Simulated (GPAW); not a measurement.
# Ballistic transport through an Al chain with one Cu atom in line, from relaxation to T(E), part 2 of 3

How well does an Al chain with one Cu atom in line conduct once its atoms have relaxed, and how much do cheaper levels lose?

GPAW 26.7.0; GPAW LCAO, PAW setups; relaxation of the junction within the symmetry of its start, lead ends held (the session's first sound run).

So far, transmission at the Fermi level (one spin): step 3 (double-zeta polarised basis) 0.731. Also open channels of the lead at the Fermi level (one spin): step 3 2.

### Step 4. GPAW, szp: basis = "szp(dzp)"

Level of this step: GPAW LCAO, PAW setups; Landauer transmission from Green's functions with principal layers (ASE), zero bias (GPAW).

One radial function a shell plus polarisation makes the matrices smaller; the question is what that costs.

File run.py:

```python
import json
import numpy as np
from ase import Atoms
from ase.transport.calculators import TransportCalculator
from gpaw import GPAW, FermiDirac
from gpaw.lcao.tools import get_lcao_hamiltonian
from scipy.linalg import eigh

# The junction with lead layers at both ends, along the third cell vector
device = Atoms(
    ['Al', 'Al', 'Al', 'Al', 'Al', 'Al', 'Al', 'Cu', 'Al', 'Al', 'Al', 'Al', 'Al', 'Al', 'Al'],
    positions=[
        [4.50000, 4.50000, 1.20000],
        [4.50000, 4.50000, 3.60000],
        [4.50000, 4.50000, 6.00000],
        [4.50000, 4.50000, 8.40000],
        [4.50000, 4.50000, 10.80000],
        [4.50000, 4.50000, 13.20000],
        [4.50000, 4.50000, 15.64339],
        [4.50000, 4.50000, 17.92390],
        [4.50000, 4.50000, 20.20441],
        [4.50000, 4.50000, 22.64780],
        [4.50000, 4.50000, 25.04780],
        [4.50000, 4.50000, 27.44780],
        [4.50000, 4.50000, 29.84780],
        [4.50000, 4.50000, 32.24780],
        [4.50000, 4.50000, 34.64780]],
    cell=[[9.0, 0.0, 0.0], [0.0, 9.0, 0.0], [0.0, 0.0, 35.8478]],
    pbc=True)

# One principal layer of the lead: the first 4 atoms of the device
lead = Atoms(
    ['Al', 'Al', 'Al', 'Al'],
    positions=[
        [4.50000, 4.50000, 1.20000],
        [4.50000, 4.50000, 3.60000],
        [4.50000, 4.50000, 6.00000],
        [4.50000, 4.50000, 8.40000]],
    cell=[[9.0, 0.0, 0.0], [0.0, 9.0, 0.0], [0.0, 0.0, 9.6]],
    pbc=True)

settings = dict(mode='lcao', basis='szp(dzp)', xc='PBE', h=0.2,
                occupations=FermiDirac(0.1), maxiter=250,
                mixer=dict(beta=0.1, nmaxold=8, weight=100.0),
                convergence=dict(density=0.0001))
energies = np.arange(-2, 2 + 1e-9, 0.025)
eta = 0.0001
n1, n2 = 1, 1
# k and -k transmit alike, so half of the mesh across the current serves
mesh = [(i, j) for i in range(n1) for j in range(n2) if (i, j) <= (-i % n1, -j % n2)]
weights = np.array([1 if (i, j) == (-i % n1, -j % n2) else 2 for i, j in mesh]) / (n1 * n2)


def ground_state(atoms, size, txt):
    atoms.calc = GPAW(kpts={'size': size, 'gamma': True}, symmetry={'tolerance': 1e-3}, txt=txt, **settings)
    atoms.get_potential_energy()
    return atoms.calc.get_fermi_level()


def blocks(atoms, fermi, points, nz, cells):
    """H - E_F S and S between cell 0 and the cells above it, at each point across the current."""
    kz = np.arange(nz) / nz
    calc = atoms.calc.fixed_density(kpts=[(*k, z) for k in points for z in kz], symmetry='off', txt=None)
    H, S = get_lcao_hamiltonian(calc)
    H = (H - fermi * S).reshape(len(H), len(points), nz, *S.shape[1:])
    S = S.reshape(H.shape[1:])
    phases = [np.exp(-2j * np.pi * kz * R) / nz for R in cells]
    return [(np.einsum('skzij,z->ksij', H, p), np.einsum('kzij,z->kij', S, p)) for p in phases]


def pair(a, b):
    return np.block([[a, b], [b.T.conj(), a]])


def count_channels(h, s, cells, nk=240):
    """Half the number of times that the lead's bands cross each energy, unfolded to its shortest repeat."""
    b = len(h) // cells
    bands = []
    for k in (np.arange(nk + 1) + 0.5) / nk:
        hk, sk = h[:b, :b].copy(), s[:b, :b].copy()
        for R in range(1, cells):
            phase, block = np.exp(2j * np.pi * k * R), slice(R * b, (R + 1) * b)
            hk += h[:b, block] * phase + (h[:b, block] * phase).T.conj()
            sk += s[:b, block] * phase + (s[:b, block] * phase).T.conj()
        w, u = eigh(sk)
        x = u[:, w > 1e-5] / w[w > 1e-5]**0.5  # drop near-dependent combinations
        bands.append(np.r_[eigh(x.T.conj() @ hk @ x, eigvals_only=True), [1e9] * (w <= 1e-5).sum()])
    below = np.array(bands)[:, :, None] < energies
    return (below[1:] != below[:-1]).sum((0, 1)) / 2


fermi_lead = ground_state(lead, (1, 1, 12), 'lead.txt')
fermi_device = ground_state(device, (1, 1, 2), 'device.txt')
T, channels, eigen, tail, misfit, shifts = [], [], [], 0.0, 0.0, []
for first in range(0, len(mesh), 493):
    points = [(i / n1, j / n2) for i, j in mesh[first:first + 493]]
    (H0k, S0k), (H1k, S1k), (H2k, _) = blocks(lead, fermi_lead, points, 5, range(3))
    [(Hk, Sk)] = blocks(device, fermi_device, points, 2, [0])
    tail = max(tail, abs(H2k).max())
    for H0, S0, H1, S1, H, S in zip(H0k, S0k, H1k, S1k, Hk, Sk):
        n = len(S0)
        # Shift the lead onto the potential of the device's first layer
        shift = ((H[:, 0, 0] - H0[:, 0, 0]) / S0[0, 0]).real.mean()
        shifts.append(shift)
        misfit = max(misfit, abs(H[:, :n, :n] - H0 - shift * S0).max())
        Tk, Ck, Ek = [], [], []
        for s in range(len(H)):
            t = s % len(H0)  # a lead without moments serves both spins
            h1, s1 = pair(H0[t] + shift * S0, H1[t] + shift * S1), pair(S0, S1)
            leads = dict(h1=h1, s1=s1, energies=energies, eta=eta, eta1=eta, eta2=eta)
            calc = TransportCalculator(h=H[s], s=S, eigenchannels=3, **leads)
            Tk.append(calc.get_transmission())
            Ek.append(np.sort(calc.eigenchannels_ne, axis=0)[::-1])
            Ck.append(count_channels(h1, s1, 8))
        T.append(Tk)
        channels.append(Ck)
        eigen.append(Ek)
T, channels = np.array(T), np.array(channels)
mean, open_channels = np.einsum('kse,k->se', T, weights), np.einsum('kse,k->se', channels, weights)

print(f'basis functions: device {len(S)}, principal layer {n}')
print(f'Fermi level: lead {fermi_lead:.4f} eV, device {fermi_device:.4f} eV; lead shifted by {np.mean(shifts):.4f} eV')
print(f'largest coupling past the next layer {tail:.2e} eV, largest misfit of the first layer {misfit:.3f} eV')
print('  E-E_F (eV)   ' + 'T (one spin)  channels')
for e, t, c in zip(energies, mean.T, open_channels.T):
    print(f'{e:10.3f}  ', *[f'{x:11.4e}' for x in t], *[f'{x:9.4f}' for x in c])

kT = 8.617333e-5 * 300
fine = np.linspace(energies[0], energies[-1], 4001)
both = np.exp(np.interp(fine, energies, np.log(np.maximum(mean.sum(0) * 2 / len(mean), 1e-30))))
fermi = lambda mu: 1 / (1 + np.exp(np.clip((fine - mu) / kT, -200, 200)))
slope = fermi(0) * (1 - fermi(0)) / kT
G = np.trapezoid(both * slope, fine) / 2
seebeck = -np.trapezoid(both * slope * fine, fine) / (2 * G * 300) * 1e6
print(f'conductance at 300 K: {G:.5g} G0 a cell; thermopower {seebeck:.4g} uV/K')
bias = [0.1, 0.2, 0.5, 1.0, 1.5, 2.0]
current = [38.74 * np.trapezoid(both * (fermi(V / 2) - fermi(-V / 2)), fine) for V in bias]
for V, I in zip(bias, current):
    print(f'current from the zero-bias T(E) at {V} V: {I:.5g} uA')
zero = abs(energies).argmin()
json.dump(dict(energies=energies.tolist(), T=mean.tolist(), channels=open_channels.tolist(), G=G, seebeck=seebeck,
               bias=bias, current=current, tail=tail, misfit=misfit, shift=np.mean(shifts), n_device=len(S), n_lead=n,
               fermi=[fermi_lead, fermi_device], energy=device.get_potential_energy(),
               moments=device.get_magnetic_moments().tolist(), mesh=mesh, weights=weights.tolist(),
               T_k=T[:, :, zero].tolist(), eigen=np.array(eigen[0]).tolist()), open('result.json', 'w'))
```

Command:

```sh
$ OMP_NUM_THREADS=1 OPENBLAS_NUM_THREADS=1 python run.py
```

What it wrote:

```text
basis functions: device 135, principal layer 36
Fermi level: lead -3.5823 eV, device -3.4561 eV; lead shifted by 0.0070 eV
largest coupling past the next layer 1.59e-15 eV, largest misfit of the first layer 0.020 eV
  E-E_F (eV)   T (one spin)  channels
    -2.000    2.1319e-01    1.0000
    -1.975    2.7599e-01    1.0000
    -1.950    3.4163e-01    1.0000
    -1.925    4.0847e-01    1.0000
    -1.900    4.7512e-01    1.0000
    -1.875    5.4045e-01    1.0000
    -1.850    6.0358e-01    1.0000
    -1.825    6.6380e-01    1.0000
    -1.800    7.2057e-01    1.0000
    -1.775    7.7346e-01    1.0000
    -1.750    8.2209e-01    1.0000
    -1.725    8.6608e-01    1.0000
    -1.700    9.0501e-01    1.0000
    -1.675    9.3834e-01    1.0000
    -1.650    9.6538e-01    1.0000
    -1.625    9.8517e-01    1.0000
[...]
1.825    1.5020e+00    3.0000
     1.850    1.5090e+00    3.0000
     1.875    1.5156e+00    3.0000
     1.900    1.5216e+00    3.0000
     1.925    1.5272e+00    3.0000
     1.950    1.5322e+00    3.0000
     1.975    1.5369e+00    3.0000
     2.000    1.5411e+00    3.0000
conductance at 300 K: 0.70593 G0 a cell; thermopower -8.976 uV/K
current from the zero-bias T(E) at 0.1 V: 5.4357 uA
current from the zero-bias T(E) at 0.2 V: 10.672 uA
current from the zero-bias T(E) at 0.5 V: 23.67 uA
current from the zero-bias T(E) at 1.0 V: 37.757 uA
current from the zero-bias T(E) at 1.5 V: 51.138 uA
current from the zero-bias T(E) at 2.0 V: 67.669 uA
```

It took 73 s on 1 thread of Intel Xeon Platinum 8375C at 2.90GHz (Ice Lake), shared host; peak memory 1.1 GiB.

This step gave:

```yaml
conductance: 0.7059 G₀
thermopower: -8.976 μV/K
largest_coupling_past_the_next_principal_layer: 1.59e-15 eV
largest_misfit_of_the_first_principal_layer: 0.02001 eV
shift_that_aligns_the_lead: 0.006972 eV
basis_functions_of_the_junction: 135
basis_functions_of_a_principal_layer: 36
transmission_at_the_fermi_level_one_spin: 0.7182
```

One spin. Table of transmission, zone mean by energy, zero at the Fermi level:

| energy (eV) | transmission, zone mean |
| --- | --- |
| -2.000 | 0.213 |
| -1.800 | 0.721 |
| -1.600 | 0.996 |
| -1.575 | 0.997 |
| -1.400 | 0.265 |
| -1.200 | 3.9e-9 |
| -1.000 | 2.1e-8 |
| -0.800 | 1.4e-10 |
| -0.600 | 1.4e-11 |
| -0.400 | 4.2e-11 |
| -0.200 | 0.322 |
| 0.000 | 0.718 |
| 0.200 | 0.729 |
| 0.400 | 0.670 |
| 0.600 | 0.680 |
| 0.800 | 0.769 |
| 1.000 | 0.984 |
| 1.200 | 1.16 |
| 1.400 | 1.30 |
| 1.600 | 1.41 |
| 1.800 | 1.49 |
| 2.000 | 1.54 |

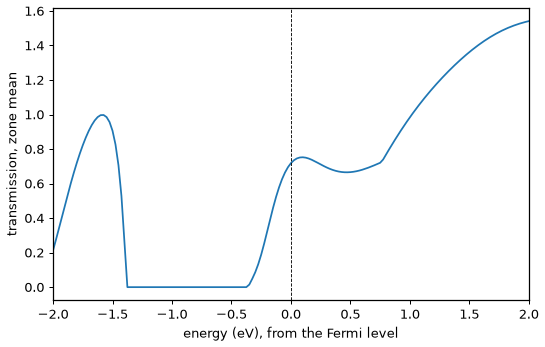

Transmission, zone mean, plotted against energy.

Crossings of the lead's bands, unfolded to its shortest repeat. The open channels, zone mean by energy, zero at the Fermi level:

| energy (eV) | open channels, zone mean |
| --- | --- |
| -2.000 | 1 |
| -1.500 | 1 |
| -1.000 | 0 |
| -0.500 | 0 |
| 0.000 | 2 |
| 0.500 | 2 |
| 1.000 | 3 |
| 1.500 | 3 |
| 2.000 | 3 |

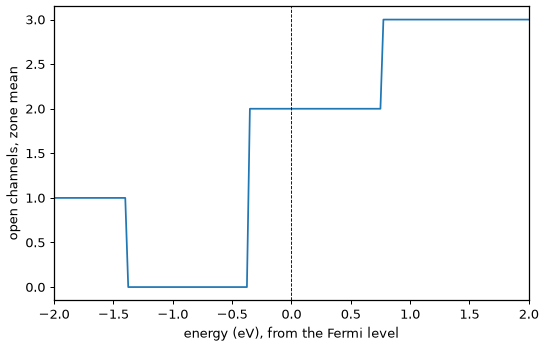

Open channels, zone mean, plotted against energy.

Not self-consistent under bias; the bias window is split evenly. Current through one cell, from the zero-bias transmission against bias:

| bias (V) | current through one cell, from the zero-bias transmission (μA) |
| --- | --- |
| 0.100 | 5.44 |
| 0.200 | 10.7 |
| 0.500 | 23.7 |
| 1.000 | 37.8 |
| 1.500 | 51.1 |
| 2.000 | 67.7 |

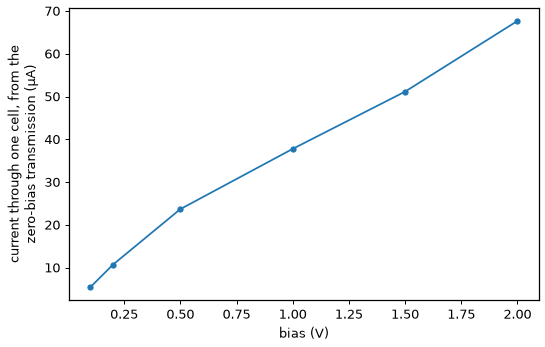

Current through one cell, from the zero-bias transmission, plotted against bias.

The transmission of the three most open eigenchannels by energy, zero at the Fermi level:

| energy (eV) | channel 1 | channel 2 | channel 3 |
| --- | --- | --- | --- |
| -2.000 | 0.213 | 0 | 0 |
| -1.800 | 0.721 | 0 | 0 |
| -1.600 | 0.996 | 0 | 0 |
| -1.400 | 0.265 | 0 | 0 |
| -1.200 | 3.9e-9 | 0 | 0 |
| -1.000 | 2.1e-8 | 0 | 0 |
| -0.800 | 1.4e-10 | 0 | 0 |
| -0.600 | 1.4e-11 | 0 | 0 |
| -0.400 | 1.9e-11 | 1.9e-11 | 4.3e-12 |
| -0.200 | 0.161 | 0.161 | 2.5e-12 |
| 0.000 | 0.359 | 0.359 | 2.5e-12 |
| 0.200 | 0.365 | 0.365 | 4.2e-12 |
| 0.400 | 0.335 | 0.335 | 1.4e-11 |
| 0.600 | 0.340 | 0.340 | 1.6e-10 |
| 0.800 | 0.368 | 0.368 | 0.0332 |
| 1.000 | 0.395 | 0.395 | 0.194 |
| 1.200 | 0.414 | 0.414 | 0.330 |
| 1.400 | 0.443 | 0.429 | 0.429 |
| 1.600 | 0.534 | 0.440 | 0.440 |
| 1.800 | 0.607 | 0.444 | 0.444 |
| 2.000 | 0.664 | 0.439 | 0.439 |

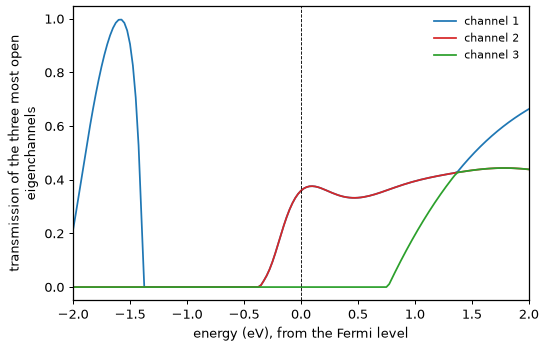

Transmission of the three most open eigenchannels against energy.

The conductance, 0.706 G₀, lies 1.8 % below that of the dzp run.

### Step 5. Minimal basis

The minimal basis is the cheapest rung: no second zeta and no polarisation.

Edit run.py of step 4 so:

```diff
@@ -41,3 +41,3 @@
 
-settings = dict(mode='lcao', basis='szp(dzp)', xc='PBE', h=0.2,
+settings = dict(mode='lcao', basis='sz(dzp)', xc='PBE', h=0.2,
                 occupations=FermiDirac(0.1), maxiter=250,
```

What it wrote:

```text
basis functions: device 62, principal layer 16
Fermi level: lead -3.8293 eV, device -3.6656 eV; lead shifted by 0.0085 eV
largest coupling past the next layer 1.14e-15 eV, largest misfit of the first layer 0.027 eV
  E-E_F (eV)   T (one spin)  channels
    -2.000    2.8436e-01    1.0000
    -1.975    3.6881e-01    1.0000
    -1.950    4.5882e-01    1.0000
[...]
1.975    1.2821e+00    3.0000
     2.000    1.2834e+00    3.0000
conductance at 300 K: 0.75782 G0 a cell; thermopower -6.112 uV/K
current from the zero-bias T(E) at 0.1 V: 5.8402 uA
current from the zero-bias T(E) at 0.2 V: 11.494 uA
current from the zero-bias T(E) at 0.5 V: 25.801 uA
current from the zero-bias T(E) at 1.0 V: 40.587 uA
current from the zero-bias T(E) at 1.5 V: 53.375 uA
current from the zero-bias T(E) at 2.0 V: 69.384 uA
```

Run time: 56 s. Hardware: 1 thread; peak memory 1 GiB.

Numbers from this step:

* conductance: 0.7578 G₀
* thermopower: -6.112 μV/K
* largest coupling past the next principal layer: 1.14e-15 eV
* largest misfit of the first principal layer: 0.02691 eV
* shift that aligns the lead: 0.008508 eV
* basis functions of the junction: 62
* basis functions of a principal layer: 16
* transmission at the Fermi level (one spin): 0.7691

One spin. Transmission, zone mean against energy, zero at the Fermi level:

| energy (eV) | transmission, zone mean |
| --- | --- |
| -2.0000 | 0.284 |
| -1.7500 | 0.892 |
| -1.5000 | 1.4e-9 |
| -1.2500 | 2.9e-9 |
| -1.0000 | 4.7e-11 |
| -0.7500 | 4.7e-12 |
| -0.5000 | 2.4e-12 |
| -0.2500 | 0.283 |
| 0.0000 | 0.769 |
| 0.0750 | 0.787 |
| 0.2500 | 0.725 |
| 0.5000 | 0.639 |
| 0.7500 | 0.727 |
| 1.0000 | 0.922 |
| 1.2500 | 1.07 |
| 1.5000 | 1.18 |
| 1.7500 | 1.25 |
| 2.0000 | 1.28 |

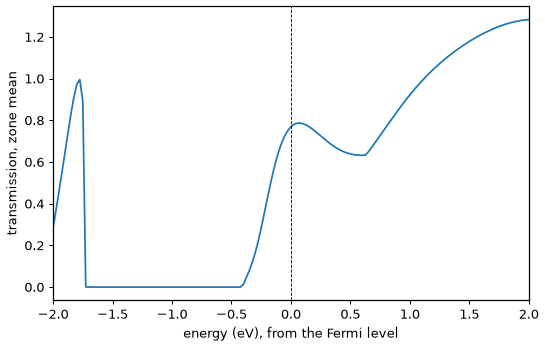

Transmission, zone mean, plotted against energy.

The conductance, 0.758 G₀, lies 5.4 % above that of the dzp run.

### Step 6. revPBE in the dzp basis: xc = "revPBE"

Back in the dzp basis, the functional changes from PBE to revPBE, to set the spread between functionals beside that between bases.

Edit run.py of step 5 so:

```diff
@@ -41,3 +41,3 @@
 
-settings = dict(mode='lcao', basis='sz(dzp)', xc='PBE', h=0.2,
+settings = dict(mode='lcao', basis='dzp', xc='revPBE', h=0.2,
                 occupations=FermiDirac(0.1), maxiter=250,
```

What it wrote:

```text
basis functions: device 197, principal layer 52
Fermi level: lead -3.0756 eV, device -2.9975 eV; lead shifted by 0.0042 eV
largest coupling past the next layer 1.20e-15 eV, largest misfit of the first layer 0.015 eV
  E-E_F (eV)   T (one spin)  channels
    -2.000    1.1767e-02    1.0000
    -1.975    4.1182e-02    1.0000
    -1.950    8.7508e-02    1.0000
[...]
1.975    1.7025e+00    3.0000
     2.000    1.7109e+00    3.0000
conductance at 300 K: 0.7022 G0 a cell; thermopower -9.9 uV/K
current from the zero-bias T(E) at 0.1 V: 5.4072 uA
current from the zero-bias T(E) at 0.2 V: 10.62 uA
current from the zero-bias T(E) at 0.5 V: 23.754 uA
current from the zero-bias T(E) at 1.0 V: 38.655 uA
current from the zero-bias T(E) at 1.5 V: 53.086 uA
current from the zero-bias T(E) at 2.0 V: 69.314 uA
```

Elapsed: 80 s, on 1 thread; peak memory 1.2 GiB.

This step gave:

* conductance: 0.7022 G₀
* thermopower: -9.900 μV/K
* largest coupling past the next principal layer: 1.20e-15 eV
* largest misfit of the first principal layer: 0.01531 eV
* shift that aligns the lead: 0.004178 eV
* basis functions of the junction: 197
* basis functions of a principal layer: 52
* transmission at the Fermi level (one spin): 0.7146

One spin. Table of transmission, zone mean by energy, zero at the Fermi level:

| energy (eV) | transmission, zone mean |
| --- | --- |
| -2.000 | 0.0118 |
| -1.500 | 0.977 |
| -1.000 | 2.6e-9 |
| -0.500 | 1.2e-11 |
| 0.000 | 0.715 |
| 0.500 | 0.711 |
| 1.000 | 0.896 |
| 1.500 | 1.43 |
| 2.000 | 1.71 |

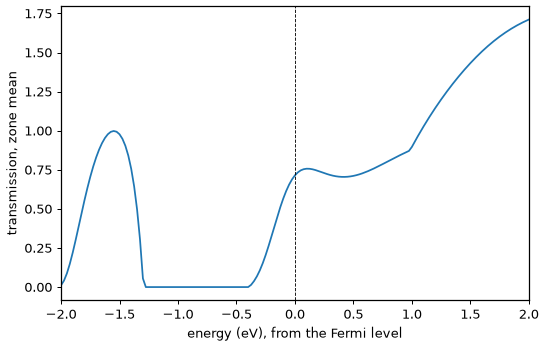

Transmission, zone mean against energy.

The conductance, 0.702 G₀, lies 2.3 % below that of the dzp run.

### Step 7. The structure as built: geometry = "as built"

The dzp basis with PBE on the structure as first built shows what the relaxation was worth.

Edit run.py of step 6 so:

```diff
@@ -18,5 +18,5 @@
         [4.50000, 4.50000, 13.20000],
-        [4.50000, 4.50000, 15.64339],
+        [4.50000, 4.50000, 15.60000],
         [4.50000, 4.50000, 17.92390],
-        [4.50000, 4.50000, 20.20441],
+        [4.50000, 4.50000, 20.24780],
         [4.50000, 4.50000, 22.64780],
@@ -41,3 +41,3 @@
 
-settings = dict(mode='lcao', basis='dzp', xc='revPBE', h=0.2,
+settings = dict(mode='lcao', basis='dzp', xc='PBE', h=0.2,
                 occupations=FermiDirac(0.1), maxiter=250,
```

What it wrote:

```text
basis functions: device 197, principal layer 52
Fermi level: lead -3.1259 eV, device -3.0626 eV; lead shifted by 0.0049 eV
largest coupling past the next layer 1.49e-15 eV, largest misfit of the first layer 0.015 eV
  E-E_F (eV)   T (one spin)  channels
    -2.000    1.3545e-01    1.0000
    -1.975    8.2824e-02    1.0000
    -1.950    3.9879e-02    1.0000
[...]
1.975    1.5432e+00    3.0000
     2.000    1.5559e+00    3.0000
conductance at 300 K: 0.6215 G0 a cell; thermopower -8.201 uV/K
current from the zero-bias T(E) at 0.1 V: 4.783 uA
current from the zero-bias T(E) at 0.2 V: 9.3779 uA
current from the zero-bias T(E) at 0.5 V: 20.729 uA
current from the zero-bias T(E) at 1.0 V: 32.618 uA
current from the zero-bias T(E) at 1.5 V: 43.456 uA
current from the zero-bias T(E) at 2.0 V: 55.752 uA
```

Run time: 81 s. Hardware: 1 thread; peak memory 1.2 GiB.

This step gave:

```yaml
conductance: 0.6215 G₀
thermopower: -8.201 μV/K
largest_coupling_past_the_next_principal_layer: 1.49e-15 eV
largest_misfit_of_the_first_principal_layer: 0.01469 eV
shift_that_aligns_the_lead: 0.004930 eV
transmission_at_the_fermi_level_one_spin: 0.6334
```

The conductance, 0.621 G₀, lies 14 % below that of the dzp run.

### Step 8. Cost and result by level

Times are for 1 thread of Intel Xeon Platinum 8375C at 2.90GHz (Ice Lake), shared host. The series side by side:

| no. | run | conductance (G₀) | time | memory (GiB) |
| --- | --- | --- | --- | --- |
| 1 | dzp | 0.7191 | 88 s | 1.2 |
| 2 | szp | 0.7059 | 73 s | 1.1 |
| 3 | sz | 0.7578 | 56 s | 1.0 |
| 4 | dzp revPBE | 0.7022 | 80 s | 1.2 |
| 5 | asbuilt | 0.6215 | 81 s | 1.2 |

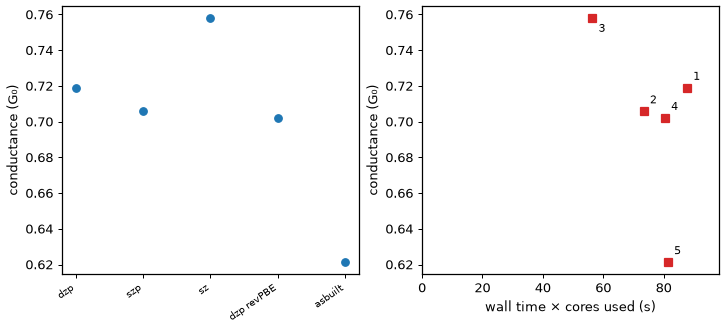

The series as plots; the last panel sets the first result against cost, with the runs numbered as in the table.

[end of part 2 of 3]

[Logs are printed without paths, hosts, clocks, repeated set-up lines and the standing remarks that a program may print on its own settings, such as how far it seeks lower states.]

[Hosts, paths, dates, database ids (printed as entryN), source tags and the programs' standing remarks are cut or masked in the printed files.]
